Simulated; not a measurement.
# C$_{2}$H$_{7}$BO: what the fields show

| atom | x (Å) | y (Å) | z (Å) |
| --- | --- | --- | --- |
| B | -0.4930 | 0.0415 | 0.5178 |
| C | 1.2502 | -0.2519 | 0.4905 |
| O | -1.2297 | -0.9531 | -0.1772 |
| C | -1.1555 | 0.2334 | -0.9277 |
| H | 0.3909 | 0.4966 | -0.2867 |
| H | -0.8026 | 0.6394 | 1.5000 |
| H | 1.8698 | 0.5529 | 0.8838 |
| H | 1.7038 | -0.6945 | -0.3994 |
| H | 1.1824 | -1.0389 | 1.2428 |
| H | -0.6631 | 0.1255 | -1.8957 |
| H | -2.0531 | 0.8488 | -0.9481 |

A transition-state structure; geometry: PBE0-D4/def2-TZVP.

Theory: RKS PBE0-D4/def2-TZVPP.

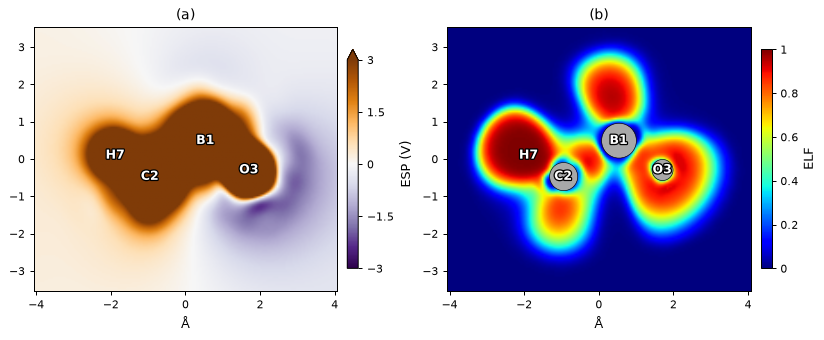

Figure 1. (a) molecular electrostatic potential; (b) electron localisation function on the plane of atoms B1, C2 and H7. Grey discs cover the atomic cores in the ELF map.

What do the fields say about this system?

Atoms in the plane: B, C, O and H.
B–O (1.42 Å): the ELF peaks at about 0.85 between the atoms; a polar covalent bond.
C–H (1.09 Å): the ELF climbs to about 1 towards the hydrogen, as it does in any bond to H (an ordinary covalent bond to hydrogen).
C–B (1.77 Å): the ELF peaks at about 0.90 between the atoms; a covalent bond.
The ELF also peaks beside O3, away from the bonds: lone-pair regions.
In this plane, outside the dense part of the molecule, the potential is most negative (−2.2 V) near O3.

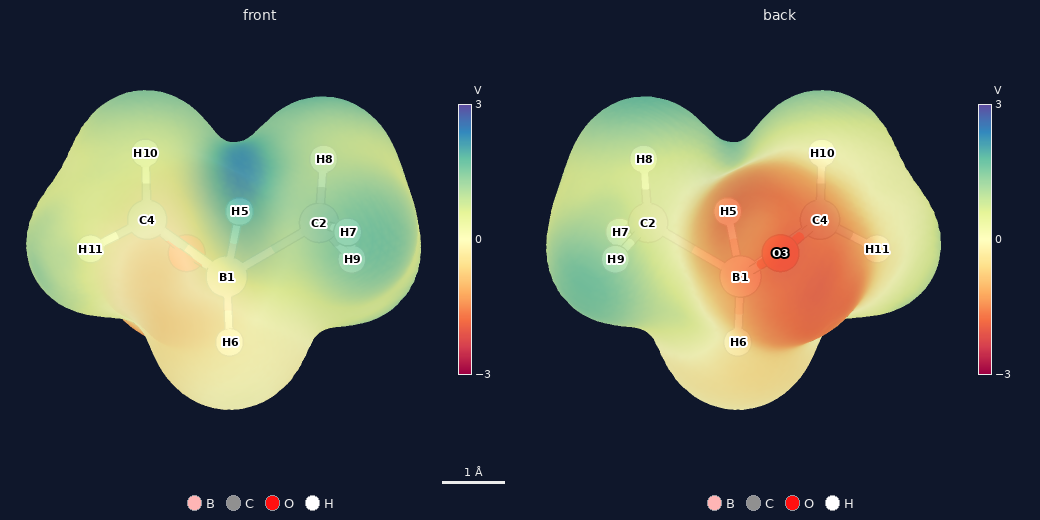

Figure 2. The molecular electrostatic potential painted on the density surface at 0.004 e/bohr³, seen from the front and from behind; the colour scale runs from red (negative) to blue (positive).

Describe the electrostatic potential map.

The most negative region (about −1.9 V) lies over O3, the most positive (about +2.2 V) over H5. O3 is a likely acceptor of a hydrogen bond.

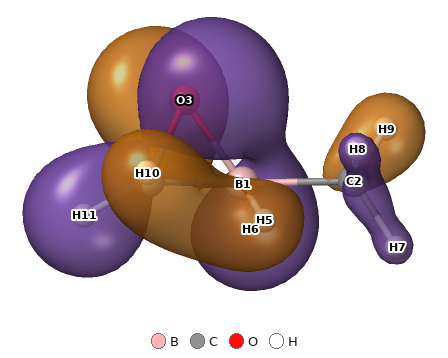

Figure 3. The HOMO−1 at ±0.08 Å⁻³ᐟ² (orange and purple are the two phases), seen from one side.

Describe this orbital and give its energy.

Its weight (Hirshfeld) is mainly on O3 (about 60 %), C4 (about 10 %) and B1 (about 10 %). Its energy is −7.85 eV.

Cost: a run of the PBE0-D4/def2-TZVPP calculation behind this (11 atoms in its input) took 1.8 s (wall time) on 4 threads of Arm Neoverse V1. The command was `dft run in.yaml --threads 4 --pin off --events-out ev --progress --plain --max-ram 9574MiB`. The host was shared, and the program was a development build.
